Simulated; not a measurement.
# Run report: MnBeZnHgSe₄, density-of-states calculation (part 1 of 2)

MnBeZnHgSe₄ (24 atoms in the cell), computed with DFT PBE, scalar-relativistic, plane waves, PAW, spin-polarised.

The structure was built on a prototype by a generator; it need not be a known phase. It belongs to a series of runs on one base structure; here: elements placed on the zinc blende lattice with unlike neighbours, relaxed. Figures and captions count atoms from 1; the log counts them from 0 in places.

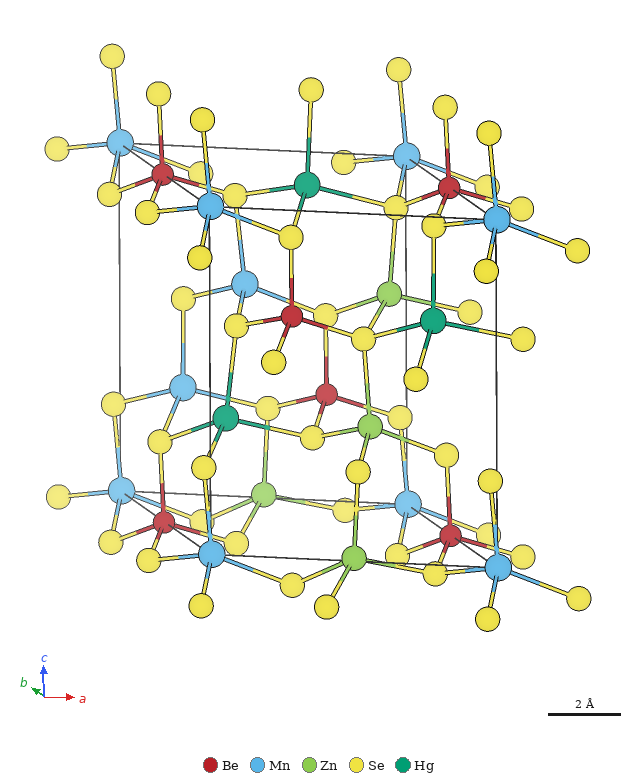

Fig. 1: The input geometry (ball-and-stick view of the cell of the calculation, seen slightly off an axis; bonded neighbours outside the cell are drawn too). An atom can appear more than once, as a periodic image.

## Input file
```yaml
crystal:
  lattice:
    - [-5.760364, -5.769773, 0.021785]
    - [-0.017197, 5.765185, 5.695952]
    - [-5.73823, 5.769425, -5.682994]
  atoms:
    - { symbol: Be, position: [0.3378576615, 0.1623999471, 0.667542924] }
    - { symbol: Be, position: [0.9948725525, 0.5011129371, 0.0002924517] }
    - { symbol: Be, position: [0.6679222182, 0.8308694565, 0.3335541484] }
    - { symbol: Mn, position: [0.0031361891, 0.9975120402, 0.0011929929], spin: -4.51 }
    - { symbol: Mn, position: [0.3346729928, 0.6731849057, 0.6668384314], spin: -4.52 }
    - { symbol: Mn, position: [0.1687994423, 0.8382326207, 0.3329891604], spin: 4.47 }
    - { symbol: Zn, position: [0.5007750293, 0.0012236257, 0.0082767813] }
    - { symbol: Zn, position: [0.6621460259, 0.3303034956, 0.3325014448] }
    - { symbol: Zn, position: [0.8366539617, 0.6670881321, 0.6588354559] }
    - { symbol: Se, position: [0.331162428, 0.1485643083, 0.8970741917] }
    - { symbol: Se, position: [0.8426960928, 0.1874411424, 0.9424473749] }
    - { symbol: Se, position: [0.6405003334, 0.3301190691, 0.5833694938] }
    - { symbol: Se, position: [0.1965929385, 0.328788666, 0.6044392424] }
    - { symbol: Se, position: [0.5228566051, 0.5275055221, 0.2590927777] }
    - { symbol: Se, position: [0.9848945139, 0.5104273233, 0.229843453] }
    - { symbol: Se, position: [0.3000818046, 0.6693624945, 0.9207321157] }
    - { symbol: Se, position: [0.8600312803, 0.6629264942, 0.9085690125] }
    - { symbol: Se, position: [0.6615287659, 0.8178160417, 0.5622423582] }
    - { symbol: Se, position: [0.1774798975, 0.8566398755, 0.5852643973] }
    - { symbol: Se, position: [0.5128327477, 0.9902895945, 0.2586599217] }
    - { symbol: Se, position: [0.9688441374, 0.9734092463, 0.2528000252] }
    - { symbol: Hg, position: [0.8316798879, 0.1641005275, 0.6733202001] }
    - { symbol: Hg, position: [0.1606601622, 0.337242941, 0.336257691] }
    - { symbol: Hg, position: [0.5003816228, 0.5051050813, 0.9888684279] }
basis:
  ecutwfc: 420
kpoints:
  mp_grid: { grid: [3, 3, 3] }
hamiltonian:
  xc: pbe
scf:
  occupations: { method: gaussian, width: 0.02 }
  lower_state_search: "off"
  n_extra_bands: 18
output:
  forces: true
  stress: true
  eigenvalues: true
  populations: true
  dos:
    method: { smearing: { sigma: 0.1, scheme: gaussian } }
    projected: true
    de: 0.02
  write_density: true
  write_potential: true
  elf: true
  volumetric_format: npy
magnetization:
  spin_polarized: true
```

Hardware: 4 threads of Intel Xeon (Sapphire Rapids), 32 GiB of memory available, shared host.

Run as:
```bash
dft run input.yaml --threads 4 --pin off --max-ram 9216MiB --backend cpu --events-out ev --progress --plain --runs-dir out
```

## Output
```
Warning: the band count 188 (scf.n_extra_bands) hosts the net moment |M| = 4.5600 μB (N_el = 339) but caps the reachable moment at 2·n_bands − N_el = 37.0000 μB, below the 212 bands that the automatic rule leaves for it — a moment growing past the seed, or the majority channel's smearing tail, pins there with fewer empty majority states than that count leaves; raise or omit scf.n_extra_bands unless the cap is intended
scf.n_extra_bands = 18 over 170 filled bands (N_el = 339.0): the run solves 188 bands
Engine: dft, x86_64-unknown-linux-gnu
Pseudopotentials: kind: paw
Pseudopotential: Be, paw, valence charge 2, recommended cutoff 420 eV (normal), Be.paw
Pseudopotential: Mn, paw, valence charge 15, recommended cutoff 420 eV (normal), Mn.paw
Pseudopotential: Zn, paw, valence charge 12, recommended cutoff 420 eV (normal), Zn.paw
Pseudopotential: Se, paw, valence charge 16, recommended cutoff 420 eV (normal), Se.paw
Pseudopotential: Hg, paw, valence charge 20, recommended cutoff 420 eV (normal), Hg.paw
Functional definition: PBE
  parameter kappa = 0.804
  parameter beta = 0.06672455060314922
  exchange = pbe_x(kappa = kappa, mu = beta*pi^2/3)
  correlation = pbe_c(beta = beta)
Crystal: 24 atoms, lattice volume = 567.895 Å³
Basis set: ecut = 420 eV, 11125 PW (Γ), exchange–correlation on 120×120×144 points (8 copies of the dense FFT grid, shifted against one another)
Bands: 188, of which v1, the nominal top of the filled ones, is band 170 counted from 1 (169 counted from 0)
Symmetry: 1 space group operations
Space group: P1 (ITA 1), of the structure as read, at distance tolerance 8.3e-5 Å
Magnetic group: BNS 1.1 (UNI 1), of the structure as read, at distance tolerance 8.3e-5 Å
k-points: 14 of 27 (time reversal used)
Non-local potential: Be, projectors of the file, l = 0: 2, l = 1: 2, l = 2: 1
Non-local potential: Mn, projectors of the file, l = 0: 3, l = 1: 2, l = 2: 3, l = 3: 1
Non-local potential: Zn, projectors of the file, l = 0: 2, l = 1: 2, l = 2: 3, l = 3: 1
Non-local potential: Se, projectors of the file, l = 0: 2, l = 1: 2, l = 2: 3, l = 3: 1
Non-local potential: Hg, projectors of the file, l = 0: 3, l = 1: 2, l = 2: 2, l = 3: 1
PAW form: soft (Blöchl's): semilocal exchange-correlation on the pseudo side does not see the compensation charge
PAW one-centre angular grid: Be, 110 points (default); XC on 64 Gauss nodes
PAW one-centre angular grid: Mn, 590 points (default); XC on 64 Gauss nodes
PAW one-centre angular grid: Zn, 590 points (default); XC on 64 Gauss nodes
PAW one-centre angular grid: Se, 590 points (default); XC on 64 Gauss nodes
PAW one-centre angular grid: Hg, 590 points (default); XC on 64 Gauss nodes
Initial density: superposition of atomic densities (chi_scale 0.1, normalization cell, long waves kept (reshape's long-wave potential 0.10 eV rms))
Starting moments: Σ|m| = 13.5 μB on 3 of 24 sites
Initial wavefunctions: pseudopotential atomic-orbital guess
Functional: x = pbe(κ = 0.804, μ = 0.2195149727645171), c = pbe(β = 0.06672455060314922)
SCF iter   1: F=—  HF=-129066.420874 eV  |F-HF|=—  |Δ(HF+E_count)|=         —  Δρ=2.07e-1 (↑2.07e-1 ↓1.52e-1)  dr2=7.64e2  dr2_m=5.43e1  M=-0.292 μB ∫|m|=1.579 μB  β_m=0.30  ethr=3.10e-3  ⟨swp⟩=6.0  Hψ=18755  notcnv=0
preconditioner: auto → Kerker (q_TF=auto, 2.503 Å⁻¹)  [metal: Δε(μ)=0.013 eV  Ē_g=8.059 eV  σ=0.020 eV  W_gap=0.37  n_scr=156 (ndim 8)  ℏωp=20.4 eV  f_vac=0.054  D(μ)=15.65/eV (n_scr^D=108)]
spin=Collinear: Kerker preconditioning applied to the charge; magnetization (m = ρ↑ − ρ↓) channel mixes plain (no charge-response kernel on spin).
SCF iter   2: F=—  HF=-129026.440725 eV  |F-HF|=—  |Δ(HF+E_count)|=    4.00e1  Δρ=7.28e-2 (↑5.90e-2 ↓7.28e-2)  dr2=6.33e1  dr2_m=2.31e0  M=-4.778 μB ∫|m|=13.725 μB  β_m=0.30  ethr=3.10e-3  ⟨swp⟩=6.3  Hψ=14592  notcnv=0  defer=319
SCF iter   3: F=—  HF=-129015.289563 eV  |F-HF|=—  |Δ(HF+E_count)|=    1.12e1  Δρ=2.59e-2 (↑2.59e-2 ↓2.45e-2)  dr2=9.38e0  dr2_m=1.22e-1  M=-5.000 μB ∫|m|=14.352 μB  β_m=0.30  ethr=3.10e-3  ⟨swp⟩=5.5  Hψ=12276  notcnv=0  defer=304
Mixer restart at iter 3: flushing history
spin-set hold released at iteration 3 (the charge has settled, or the pull on large starting moments outlasts its swing): the magnetisation degrees of freedom join the quasi-Newton model from the next iteration; the mixer history was flushed
SCF iter   4: F=—  HF=-129013.587479 eV  |F-HF|=—  |Δ(HF+E_count)|=    1.70e0  Δρ=1.28e-2 (↑1.28e-2 ↓1.11e-2)  dr2=3.16e0  dr2_m=1.70e-1  M=-5.000 μB ∫|m|=14.266 μB  β_m=0.38  ethr=2.77e-3  ⟨swp⟩=3.6  Hψ=11191  notcnv=0  defer=291
SCF iter   5: F=—  HF=-129013.293139 eV  |F-HF|=—  |Δ(HF+E_count)|=   2.94e-1  Δρ=7.50e-3 (↑7.50e-3 ↓6.95e-3)  dr2=1.64e0  dr2_m=8.73e-2  M=-5.000 μB ∫|m|=14.315 μB  β_m=0.69  ethr=9.33e-4  ⟨swp⟩=3.1  Hψ=6339  notcnv=0  defer=291
SCF iter   6: F=—  HF=-129013.065512 eV  |F-HF|=—  |Δ(HF+E_count)|=   2.28e-1  Δρ=1.74e-3 (↑1.74e-3 ↓1.58e-3)  dr2=1.44e-1  dr2_m=9.82e-4  M=-5.000 μB ∫|m|=14.458 μB  β_m=0.85  ethr=4.85e-4  ⟨swp⟩=4.4  Hψ=9904  notcnv=0  defer=289
SCF iter   7: F=—  HF=-129013.069855 eV  |F-HF|=—  |Δ(HF+E_count)|=   4.34e-3  Δρ=1.55e-3 (↑1.50e-3 ↓1.55e-3)  dr2=8.07e-2  dr2_m=3.62e-4  M=-5.000 μB ∫|m|=14.448 μB  β_m=0.80  ethr=4.26e-5  ⟨swp⟩=4.7  Hψ=10362  notcnv=0  defer=289
SCF iter   8: F=—  HF=-129013.066058 eV  |F-HF|=—  |Δ(HF+E_count)|=   3.80e-3  Δρ=1.09e-3 (↑1.09e-3 ↓1.01e-3)  dr2=4.25e-2  dr2_m=2.08e-4  M=-5.000 μB ∫|m|=14.441 μB  β_m=0.78  ethr=2.38e-5  ⟨swp⟩=4.7  Hψ=10302  notcnv=0  defer=289
SCF iter   9: F=—  HF=-129013.063939 eV  |F-HF|=—  |Δ(HF+E_count)|=   2.12e-3  Δρ=4.39e-4 (↑4.39e-4 ↓3.60e-4)  dr2=6.74e-3  dr2_m=2.85e-5  M=-5.000 μB ∫|m|=14.452 μB  β_m=0.76  ethr=1.25e-5  ⟨swp⟩=3.6  Hψ=10284  notcnv=0  defer=289
SCF iter  10: F=—  HF=-129013.063695 eV  |F-HF|=—  |Δ(HF+E_count)|=   2.43e-4  Δρ=2.29e-4 (↑1.95e-4 ↓2.29e-4)  dr2=2.00e-3  dr2_m=8.35e-6  M=-5.000 μB ∫|m|=14.454 μB  β_m=0.80  ethr=1.99e-6  ⟨swp⟩=3.3  Hψ=9592  notcnv=0  defer=287
SCF iter  11: F=—  HF=-129013.063678 eV  |F-HF|=—  |Δ(HF+E_count)|=   1.77e-5  Δρ=9.11e-5 (↑8.70e-5 ↓9.11e-5)  dr2=4.92e-4  dr2_m=1.25e-6  M=-5.000 μB ∫|m|=14.453 μB  β_m=0.90  ethr=5.91e-7  ⟨swp⟩=2.2  Hψ=8832  notcnv=0  defer=287
SCF iter  12: F=—  HF=-129013.063827 eV  |F-HF|=—  |Δ(HF+E_count)|=   1.50e-4  Δρ=8.59e-5 (↑8.59e-5 ↓8.17e-5)  dr2=1.70e-4  dr2_m=5.20e-7  M=-5.000 μB ∫|m|=14.452 μB  β_m=0.77  ethr=1.45e-7  ⟨swp⟩=2.0  Hψ=7114  notcnv=0  defer=287
SCF iter  13: F=—  HF=-129013.063799 eV  |F-HF|=—  |Δ(HF+E_count)|=   2.81e-5  Δρ=5.21e-5 (↑5.13e-5 ↓5.21e-5)  dr2=8.05e-5  dr2_m=7.47e-8  M=-5.000 μB ∫|m|=14.452 μB  β_m=0.70  ethr=5.01e-8  ⟨swp⟩=2.0  Hψ=8497  notcnv=0  defer=287
SCF iter  14: F=—  HF=-129013.064208 eV  |F-HF|=—  |Δ(HF+E_count)|=   4.09e-4  Δρ=2.33e-5 (↑2.33e-5 ↓2.28e-5)  dr2=2.29e-5  dr2_m=1.55e-7  M=-5.000 μB ∫|m|=14.452 μB  β_m=0.80  ethr=2.37e-8  ⟨swp⟩=2.0  Hψ=7478  notcnv=0  defer=287
SCF iter  15: F=—  HF=-129013.064216 eV  |F-HF|=—  |Δ(HF+E_count)|=   8.04e-6  Δρ=1.28e-5 (↑1.24e-5 ↓1.28e-5)  dr2=6.43e-6  dr2_m=2.05e-8  M=-5.000 μB ∫|m|=14.452 μB  β_m=0.87  ethr=6.75e-9  ⟨swp⟩=2.0  Hψ=8389  notcnv=0  defer=287
SCF iter  16: F=—  HF=-129013.064218 eV  |F-HF|=—  |Δ(HF+E_count)|=   1.69e-6  Δρ=5.77e-6 (↑4.36e-6 ↓5.77e-6)  dr2=1.62e-6  dr2_m=9.41e-9  M=-5.000 μB ∫|m|=14.452 μB  β_m=0.83  ethr=1.90e-9  ⟨swp⟩=2.0  Hψ=8543  notcnv=0  defer=287
SCF iter  17: F=—  HF=-129013.064218 eV  |F-HF|=—  |Δ(HF+E_count)|=   2.30e-7  Δρ=6.39e-6 (↑6.11e-6 ↓6.39e-6)  dr2=1.55e-6  dr2_m=1.00e-8  M=-5.000 μB ∫|m|=14.452 μB  β_m=0.68  ethr=4.79e-10  ⟨swp⟩=2.0  Hψ=9607  notcnv=0  defer=287
SCF iter  18: F=—  HF=-129013.064218 eV  |F-HF|=—  |Δ(HF+E_count)|=   1.43e-7  Δρ=1.94e-6 (↑1.94e-6 ↓1.67e-6)  dr2=4.43e-7  dr2_m=1.64e-9  M=-5.000 μB ∫|m|=14.452 μB  β_m=0.84  ethr=4.58e-10  ⟨swp⟩=2.0  Hψ=9241  notcnv=0  defer=287
SCF iter  19: F=—  HF=-129013.064218 eV  |F-HF|=—  |Δ(HF+E_count)|=   8.21e-9  Δρ=1.52e-6 (↑1.40e-6 ↓1.52e-6)  dr2=2.41e-7  dr2_m=6.69e-10  M=-5.000 μB ∫|m|=14.452 μB  β_m=0.83  ethr=1.31e-10  ⟨swp⟩=2.0  Hψ=8589  notcnv=0  defer=287
SCF iter  20: F=-129013.064218 eV  HF=-129013.064218 eV  |F-HF|=1.64e-8  |Δ(HF+E_count)|=   3.62e-8  Δρ=6.43e-7 (↑6.19e-7 ↓6.43e-7)  dr2=3.12e-8  dr2_m=2.75e-11  M=-5.000 μB ∫|m|=14.452 μB  ethr=2.95e-11  ⟨swp⟩=12.5  Hψ=41608  notcnv=0
SCF 1 converged in 20 iterations: F = -129013.064218 eV  dr2 = 3.12e-8
  greatest PAW one-centre occupation: 1.003 electrons in one spin orbital (limit 2), on the Mn atom at site 3 (counted from 0), in its partial waves of l = 1
```

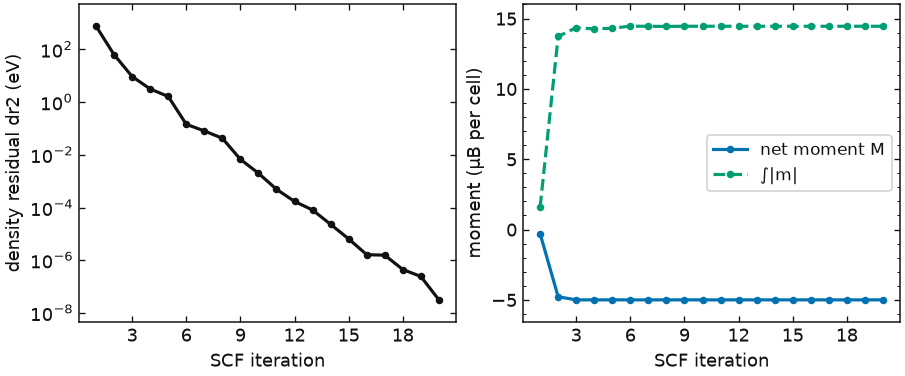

Fig. 2: Convergence of the self-consistent field: density residual dr2 and magnetic moment against the SCF iteration. The residual falls at every step. The net moment goes from −0.3 to −5.0 μB per cell.

```
SCF converged after 20 iterations
Magnetization: -5.0000 μB (167.0000 up, 172.0000 down)
Absolute magnetization: 14.4552 μB (∫|ρ↑−ρ↓|, with the PAW one-centre terms)
Spin contamination: 4.9057 ħ² per cell (⟨S²⟩ above its minimum at these occupations)
Per-site moments (μB) at R_I (Å): [(-0.01141978251437236, 0.9281931141442501), (-0.010520649934623972, 0.9370894774535671), (-0.0003232776911388086, 0.9332549869585096), (-4.097641273820913, 1.0347215346160186), (-4.103472637104366, 1.038263106326856), (4.058099598843522, 1.0307984327720976), (-0.00952426196548284, 1.0239527049572168), (0.0064977728706456525, 1.0232934306805401), (-0.009182232904690094, 1.0232430944911184), (-0.02301328123760352, 0.9401199129443335), (-0.0169333596259162, 0.9412528563259062), (-0.010270645038286725, 0.9469547035680415), (-0.026323497419248717, 0.9281931141442501), (-0.0051946657210194, 0.9332549869585096), (0.020830697612395276, 0.9420170064285879), (-0.017816118893708113, 0.9471752215948608), (-0.021217071101814623, 0.9370894774535671), (-0.023774630030568643, 0.9366048970492612), (-0.004374050903890121, 0.9511769043001027), (0.01407711696887394, 0.9605621485482274), (0.0012761532139143994, 0.9366920812464968), (-0.016330676116870425, 1.0985533951564013), (7.26438271572131e-5, 1.0991938253856086), (-0.0165332815080771, 1.0943716477918473)]
Free energy (F): -129013.064218 eV
Harris-Foulkes:  -129013.064218 eV  (|F-HF|=1.64e-8)
Internal energy: -129013.064218 eV  (E = F + TS)
E sigma→0 (E₀):  -129013.064218 eV
Fermi energy:    7.940284 eV
--- Per-component energies (eV) ---
  E_band       = -7189.940737
  E_kinetic    = 4577.209300
  E_local      = -54059.954445  (includes V_loc(G=0)·N_el)
  E_nonlocal   = -4319.630765
  E_hartree    = 25014.994453
  E_xc         = -2710.036854
  E_vxc        = -2601.799048  (∫ρ·V_xc dr)
  E_paw        = -62351.411247  (= ΣΔE_a)
  E_vpaw       = -815.751886  (= ΣTr[D̂ρ^β])
  E_aug_tail   = -0.005372  (compensation charges beyond the density's cutoff)
  E_ewald      = -35164.229289
  E_smearing   = -0.000000  (= −TS)
  E_closure    = -0.000000  (closes the sum)
  Σ components = -129013.064218   (vs F -129013.064218, Δ=0.00e0)
--- Forces (eV/Å), atoms counted from 1 ---
  atom   1  Be    -0.00306634     0.00886226    -0.00111599
  atom   2  Be     0.00069257     0.01426453     0.00243907
  atom   3  Be     0.02930430    -0.00084112     0.01947665
  atom   4  Mn     0.00705310    -0.00781082    -0.00135450
  atom   5  Mn    -0.00497399     0.02002727    -0.00526815
  atom   6  Mn    -0.00951155    -0.02602090    -0.01379840
  atom   7  Zn    -0.01865120    -0.00586673    -0.01030240
  atom   8  Zn    -0.01627133    -0.01083762    -0.01536208
  atom   9  Zn    -0.02553991    -0.01069862    -0.00732734
  atom  10  Se     0.03471293     0.00747168     0.03179124
  atom  11  Se    -0.00278708     0.00386615     0.00050338
  atom  12  Se     0.02244493    -0.04947401    -0.01378589
  atom  13  Se     0.00782297     0.00737534     0.00880246
  atom  14  Se    -0.01808715     0.01135568     0.04420623
  atom  15  Se    -0.01968821    -0.03047598     0.00105777
  atom  16  Se    -0.01932221    -0.02831232    -0.02267613
  atom  17  Se     0.00016145     0.02267497     0.02894182
  atom  18  Se    -0.00160216     0.01536309     0.01099887
  atom  19  Se     0.00482155    -0.00021569     0.02310315
  atom  20  Se    -0.00173495     0.02004219    -0.00817603
  atom  21  Se     0.01739454     0.04593056    -0.00903275
  atom  22  Hg     0.00732519     0.00744575    -0.03484195
  atom  23  Hg     0.02174510    -0.02074200     0.00159537
  atom  24  Hg    -0.01224970     0.00661992    -0.02986840
  max |Σ_I F_I| component: 7.15e-6 eV/Å
--- Stress (GPa, compression-positive) ---
       -0.067954       0.164335       0.104910
        0.164335       0.262011       0.042563
        0.104909       0.042563      -0.045968
  P = ⅓ Tr σ = 0.0494 GPa (0.494 kbar)
--- Band table (eV; the first three rows and the last of 28) ---
  k-point 0 ↑: bands = ["-106.8246", "-106.8215", "-106.8071", "-73.5420", "-69.0451", "-69.0365", "-55.3020", "-55.2983", "-55.2929", "-55.2883", "-55.2869", "-55.2847", "-55.2838", "-55.2757", "-55.2682", "-42.3740", "-42.2666", "-42.2513", "-39.7357", "-39.7285", "-39.7271", "-39.7130", "-39.7124", "-39.7043", "-39.6988", "-39.6977", "-39.6926", "-39.6853", "-39.6840", "-39.6773", "-39.6765", "-39.6745", "-39.6741", "-39.6719", "-39.6712", "-39.6650", "-39.6646", "-39.6640", "-39.6619", "-39.6613",
      "-39.6600", "-39.6563", "-39.6548", "-39.6533", "-39.6526", "-39.6522", "-39.6514", "-39.6505", "-39.6503", "-39.6498", "-39.6488", "-39.6485", "-39.6450", "-39.6419", "-39.6417", "-39.6416", "-39.6391", "-39.6385", "-39.6371", "-39.6365", "-39.6347", "-39.6342", "-39.6341", "-39.6324", "-39.6304", "-39.6288", "-39.6235", "-39.6206", "-39.6187", "-39.6178", "-39.6175", "-39.6169", "-39.6154", "-39.6019", "-39.5943", "-39.5896", "-39.5887", "-39.5837", "-37.9243", "-37.9123",
      "-37.8722", "-37.8687", "-37.8565", "-37.8456", "-5.8897", "-5.4032", "-5.3954", "-5.1264", "-5.0993", "-5.0645", "-5.0560", "-5.0391", "-5.0169", "-4.8914", "-4.8756", "-4.8696", "0.7601", "0.7764", "0.7821", "0.7838", "0.7982", "0.8221", "0.8373", "0.8438", "0.8516", "0.8656", "0.8839", "0.8969", "0.9082", "0.9300", "0.9455", "0.9668", "0.9941", "1.0140", "1.0356", "1.0577", "1.0754", "1.1117", "1.1245", "1.1322",
      "1.1602", "1.1633", "1.1934", "1.2169", "1.2430", "1.2506", "2.2287", "2.2437", "2.3336", "2.4199", "2.5004", "2.5134", "2.8575", "2.9548", "3.1893", "3.4263", "3.5273", "4.2769", "4.3521", "4.4287", "4.6785", "4.7219", "4.8090", "4.8895", "4.9490", "5.0261", "5.1304", "5.1977", "5.3038", "5.3350", "5.3544", "5.4411", "5.5170", "5.5823", "5.6195", "5.8372", "5.9296", "6.0081", "6.2111", "6.3776",
      "6.4642", "6.5865", "6.6846", "6.7777", "6.9800", "7.2588", "7.4947", "8.2823", "8.6478", "8.9988", "9.0399", "9.1673", "9.2307", "9.2946", "9.4008", "9.5961", "9.6179", "9.6700", "9.7652", "9.9333", "10.2284", "10.5205", "10.5280", "10.7563", "10.8676", "10.9532", "11.1817", "11.3955"]
```

Run time: the PBE single point behind this (24 atoms in its input) took 3.2 min (wall time) on 4 threads of Intel Xeon Platinum 8488C (Sapphire Rapids). The machine was shared, and the program was a development build.
